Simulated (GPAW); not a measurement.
Run report: SiNH3F2, property calculation

SiNH3F2, computed with PBE/real-space grid, scalar-relativistic datasets (GPAW 26.7.0).

The geometry comes from this level: GFN2-xTB.

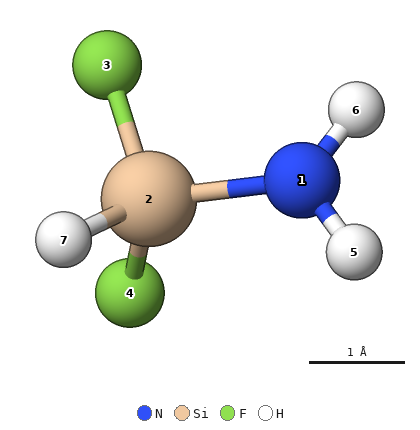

The structure as given in the input (ball-and-stick view, seen at a tilt; atoms are numbered from 1 in the order of the input).

Input file (run.py):
```python
import numpy as np
from ase import Atoms
from ase.units import Debye
from gpaw import GPAW

atoms = Atoms("NSiFFHHH",
    positions=[[ -0.503550,   0.920630,  -0.181980],
               [  0.410030,  -0.495380,   0.024460],
               [  0.848110,  -0.507830,   1.557290],
               [ -0.424020,  -1.857110,  -0.110500],
               [ -0.958620,   1.151190,  -1.045790],
               [ -0.921340,   1.391580,   0.602520],
               [  1.549400,  -0.603080,  -0.846010]])
atoms.center(vacuum=4.5)

dft = GPAW(mode="fd", h=0.18, xc="PBE", maxiter=150, txt="-")
atoms.calc = dft

energy = atoms.get_potential_energy()
print(f"Energy: {energy:.5f} eV")
forces = atoms.get_forces()
print("Forces (eV/Ang)")
for symbol, f in zip(atoms.symbols, forces):
    print(f'{symbol:2} {f[0]:9.4f} {f[1]:9.4f} {f[2]:9.4f}')
dipole = atoms.get_dipole_moment() / Debye
print(f"Dipole: {np.linalg.norm(dipole):.3f} D")
homo, lumo = dft.get_homo_lumo()
print(f"HOMO                    {homo:.3f} eV")
print(f"LUMO                    {lumo:.3f} eV")
print(f"Gap: {lumo - homo:.3f} eV")
```

Hardware: 1 thread of Arm Neoverse V1, 24 GiB of memory available, shared host.

Run as:
```bash
python run.py > run.log
```

What the program printed:
```
__  _  _
 | _ |_)|_||  |
 |__||  | ||/\| - 26.7.0

units:  Angstrom and eV
cores:  1
OpenMP: False

Versions:
  Python: 3.12.14
  ASE:    3.29.0
  Numpy:  2.5.5
  Scipy:  1.18.1
  Libxc:  7.0.0

        _gpaw.cpython-312-aarch64-linux-gnu.so

Input parameters:
  mode=FD(),
  h=0.18,
  maxiter=150,
  xc=XC(name='PBE')

Diagonalizing LCAO Hamiltonian
Converting LCAO to fd mode
         .---------------------------.
        /|                           |
       / |                           |
      /  |                           |
     /   |                           |
    /    |                           |
   /     |                           |
  /      |                           |
 *       |                           |
 |       |                           |
 |       |       H  F                |
 |       |        NSi                |
 |       |       H                   |
 |       |      F     H              |
 |       .---------------------------.
 |      /                           /
 |     /                           /
 |    /                           /
 |   /                           /
 |  /                           /
 | /                           /
 |/                           /
 *---------------------------*

Atoms  # Å, Bohr magnetons
|   | symbol |        x |        y |        z |    initial magnetic moments |
|---|--------|----------|----------|----------|-----------------------------|
| 0 |      N | 4.955070 | 7.277740 | 5.363810 | ( 0.0000,  0.0000,  0.0000) |
| 1 |     Si | 5.868650 | 5.861730 | 5.570250 | ( 0.0000,  0.0000,  0.0000) |
| 2 |      F | 6.306730 | 5.849280 | 7.103080 | ( 0.0000,  0.0000,  0.0000) |
| 3 |      F | 5.034600 | 4.500000 | 5.435290 | ( 0.0000,  0.0000,  0.0000) |
| 4 |      H | 4.500000 | 7.508300 | 4.500000 | ( 0.0000,  0.0000,  0.0000) |
| 5 |      H | 4.537280 | 7.748690 | 6.148310 | ( 0.0000,  0.0000,  0.0000) |
| 6 |      H | 7.008020 | 5.754030 | 4.699780 | ( 0.0000,  0.0000,  0.0000) |

Unit cell  # Å
| periodic |         x |         y |         z |   lengths |    angles |
|----------|-----------|-----------|-----------|-----------|-----------|
|       no | 11.508020 |  0.000000 |  0.000000 | 11.508020 | 90.000000 |
|       no |  0.000000 | 12.248690 |  0.000000 | 12.248690 | 90.000000 |
|       no |  0.000000 |  0.000000 | 11.603080 | 11.603080 | 90.000000 |

Number of symmetries: 1
Symmetry operations  # r_c * U_cc + t_c -> r_c
|   | kind |            matrix            |
|---|------|------------------------------|
| 0 |  E   |  1, 0, 0,  0, 1, 0,  0, 0, 1 |

BZ-sampling:
  Number of BZ points: 1
  Number of IBZ points: 1

  Monkhorst-Pack size: [1, 1, 1]
  Monkhorst-Pack shift: [0, 0, 0]

K-points  # in reciprocal-cell coordinates
|   |                                coordinates |     weight |
|---|--------------------------------------------|------------|
| 0 | (  0.00000000,   0.00000000,   0.00000000) | 1.00000000 |

Uniform wave function grid shape: (np.int64(63), np.int64(67), np.int64(63))
Spin-components: 1 (collinear spins)
Bands:           19
Projectors:      29
Spin-degeneracy: 2
Datatype:        float64

  Storage: CPU
  Wave functions: 40_420_296 bytes (40_420_296 per core)

Parallelization:
  kpt:    1
  domain: 1
  band:   1

Density:
  Valence electrons: 26.0
  Components: 1
  Grid points: [64 68 64]
  Charge: 0.0  # |e|

Potential:
  Grid points: [64 68 64]

species:
  N:
    name:    Nitrogen
    Z:       7.0
    valence: 5
    core:    2
    charge:  0.0  # [|e|]
    file:    N.PBE.gz
    compensation charges:
      type: gauss
      rc: 0.18  # [Å]
      lmax: 2
    cutoffs:
      filter: 1.11  # [Å]
      core: 0.96  # [Å]
    projectors
    | kind |    occ | energy [eV] | rcut [Å] |
    |------|--------|-------------|----------|
    |   2s |  2.000 |     -18.583 |    0.603 |
    |   2p |  3.000 |      -7.089 |    0.529 |
    |    s |        |       8.629 |    0.603 |
    |    p |        |      20.123 |    0.529 |
    |    d |        |       0.000 |    0.577 |

    Using partial waves for N as LCAO basis

  Si:
    name:    Silicon
    Z:       14.0
    valence: 4
    core:    10
    charge:  0.0  # [|e|]
    file:    Si.PBE.gz
    compensation charges:
      type: gauss
      rc: 0.33  # [Å]
      lmax: 2
    cutoffs:
      filter: 1.86  # [Å]
      core: 2.06  # [Å]
    projectors
    | kind |    occ | energy [eV] | rcut [Å] |
    |------|--------|-------------|----------|
    |   3s |  2.000 |     -10.812 |    1.058 |
    |   3p |  2.000 |      -4.081 |    1.058 |
    |    s |        |      16.399 |    1.058 |
    |    p |        |      23.130 |    1.058 |
    |    d |        |       0.000 |    1.058 |

    Using partial waves for Si as LCAO basis

  F:
    name:    Fluorine
    Z:       9.0
    valence: 7
    core:    2
    charge:  0.0  # [|e|]
    file:    F.PBE.gz
    compensation charges:
      type: gauss
      rc: 0.20  # [Å]
      lmax: 2
    cutoffs:
      filter: 1.14  # [Å]
      core: 0.74  # [Å]
    projectors
    | kind |    occ | energy [eV] | rcut [Å] |
    |------|--------|-------------|----------|
    |   2s |  2.000 |     -29.898 |    0.635 |
    |   2p |  5.000 |     -11.110 |    0.635 |
    |    s |        |      -2.687 |    0.635 |
    |    p |        |      16.102 |    0.635 |
    |    d |        |       0.000 |    0.635 |

    Using partial waves for F as LCAO basis

  H:
    name:    Hydrogen
    Z:       1.0
    valence: 1
    core:    0
    charge:  0.0  # [|e|]
    file:    H.PBE.gz
    compensation charges:
      type: gauss
      rc: 0.15  # [Å]
      lmax: 2
    cutoffs:
      filter: 0.85  # [Å]
      core: 0.53  # [Å]
    projectors
    | kind |    occ | energy [eV] | rcut [Å] |
    |------|--------|-------------|----------|
    |   1s |  1.000 |      -6.494 |    0.476 |
    |    s |        |      20.717 |    0.476 |
    |    p |        |       0.000 |    0.476 |

    Using partial waves for H as LCAO basis

Reference energy: -14833.697812  # eV

eigensolver:
  PPCG
  Converge bands: occupied
  niter=2

density mixing:
  MSR1-Mixer
  Pratt-step length: 0.05
  Maximum mixing coefficient: 0.75
  Old densities: 10
  SVD Regularization: 0.005
  Good broyden scale: 1.0
  Trust region scale: 1.0
  Backstep threshold: 4.0
  History deletion threshold: 6.0
  Fourier metric: weight=20.0, sigma=0.015

occupation numbers:
  # Zero width

FastPoissonSolver using
    Stencil: 6*3+1=19 point O(h^6) finite-difference Laplacian
    FFT axes: []
    FST axes: [np.int64(0), np.int64(2), np.int64(1)]

xc functional:
  name: PBE with 2 nearest neighbor stencil
interpolation: tri-quintic # 5. degree polynomial

Initialization done in: 2.162 s

convergence criteria:
- Maximum [total energy] change in last 3 cyles: 0.0005 eV / valence electron
- Maximum integral of absolute [dens]ity change: 0.0001 electrons / valence electron
- Maximum integral of absolute [eigenst]ate change: 4e-08 eV^2 / valence electron
maximum number of iterations: 150

SCF iterations
|iter     |     time |      energy | eigst |  dens |
|---------|----------|-------------|-------|-------|
|iter:   1| 00:00:03 |  -40.844143 | +1.10 |       |
|iter:   2| 00:00:05 |  -40.007313 | -0.11 | -0.73 |
|iter:   3| 00:00:06 |  -36.979413 | +0.37 | -0.78 |
|iter:   4| 00:00:08 |  -36.949342 | -0.40 | -1.34 |
|iter:   5| 00:00:10 |  -36.945855 | -1.45 | -1.68 |
|iter:   6| 00:00:12 |  -36.946564c| -2.30 | -2.42 |
|iter:   7| 00:00:13 |  -36.946735c| -3.18 | -2.75 |
|iter:   8| 00:00:15 |  -36.946758c| -4.02 | -3.25 |
|iter:   9| 00:00:17 |  -36.946761c| -4.89 | -3.76 |
|iter:  10| 00:00:18 |  -36.946761c| -5.70 | -4.28c|
|iter:  11| 00:00:20 |  -36.946761c| -6.27 | -4.63c|
|iter:  12| 00:00:22 |  -36.946761c| -7.04 | -4.98c|
|iter:  13| 00:00:23 |  -36.946761c| -7.54c| -5.52c|

Converged in 13 steps
SCF loop duration: 20.851 s (1.604 s/step)
Energy contributions relative to reference atoms: (reference = -14833.697812)

Energy contributions:
  Kinetic:          43.287478
  Coulomb:         -45.228805
  Zero:              0.831643
  External:          0.000000
  Xc:              -35.837077
  Entropy:           0.000000
  Spinorbit:         0.000000
  ----------------------------
  Free energy:     -36.946761
  Extrapolated:    -36.946761

dipole moment: (-0.153835, 0.411270, -0.284043)  # |e|*Ang

Fermi level: -3.810
Eigenvalues  # (at kpt = [0.000, 0.000, 0.000])
| band index |      eig [eV] | occ [0-2] |
|------------|---------------|-----------|
|          0 |       -29.927 |     2.000 |
|        ... |               |           |
|          5 |       -11.743 |     2.000 |
|          6 |       -11.625 |     2.000 |
|          7 |       -11.191 |     2.000 |
|          8 |       -10.287 |     2.000 |
|          9 |       -10.010 |     2.000 |
|         10 |        -9.654 |     2.000 |
|         11 |        -8.902 |     2.000 |
|         12 |        -6.873 |     2.000 |
|         13 |        -0.747 |     0.000 |
|         14 |        -0.283 |     0.000 |
|         15 |         0.245 |     0.000 |
|         16 |         0.399 |     0.000 |
|         17 |         0.789 |     0.000 |
|         18 |         1.266 |     0.000 |

Gap: 6.127 eV
Transition (v -> c):
  (s=0, k=0, n=12, [0.00, 0.00, 0.00]) -> (s=0, k=0, n=13, [0.00, 0.00, 0.00])
No difference between direct/indirect transitions
vacuum-level: 0.000  # V
Energy: -36.94676 eV

Forces  # eV/Ang
|        x |        y |        z |
|----------|----------|----------|
|  0.37969 | -0.20366 | -0.04373 |  # N    0
| -0.67340 |  0.33379 |  0.28049 |  # Si   1
|  0.56677 |  0.19765 |  0.78859 |  # F    2
| -0.35594 | -0.56480 | -0.38665 |  # F    3
| -0.19474 |  0.15279 | -0.43414 |  # H    4
| -0.16212 |  0.13114 |  0.32412 |  # H    5
|  0.60218 | -0.04860 | -0.55262 |  # H    6

Force computation time: 0.085  # s
Forces (eV/Ang)
N     0.3797   -0.2037   -0.0437
Si   -0.6734    0.3338    0.2805
F     0.5668    0.1977    0.7886
F    -0.3559   -0.5648   -0.3867
H    -0.1947    0.1528   -0.4341
H    -0.1621    0.1311    0.3241
H     0.6022   -0.0486   -0.5526
Dipole: 2.512 D
HOMO                    -6.873 eV
LUMO                    -0.747 eV
Gap: 6.127 eV
```

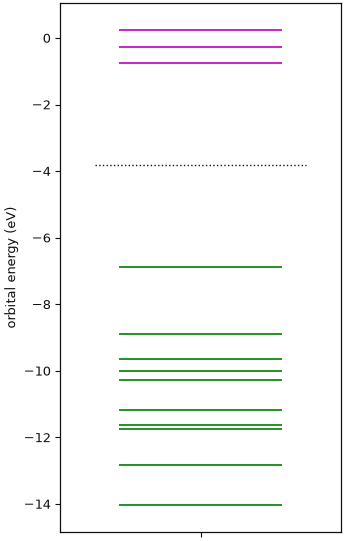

Orbital energies near the frontier; the dotted line parts filled from empty levels, and levels within 0.02 eV of each other stand side by side. Highest filled −6.87 eV, lowest empty −0.75 eV, 6.12 eV apart.

Key numbers:

```tsv
quantity	value
outcome	converged
energy relative to the program's reference atoms	−36.9468 eV
largest force	0.991 eV/Å
HOMO	−6.87 eV
LUMO	−0.75 eV
dipole moment	2.51 D
wall time	24 s
peak memory	0.8 GiB
```
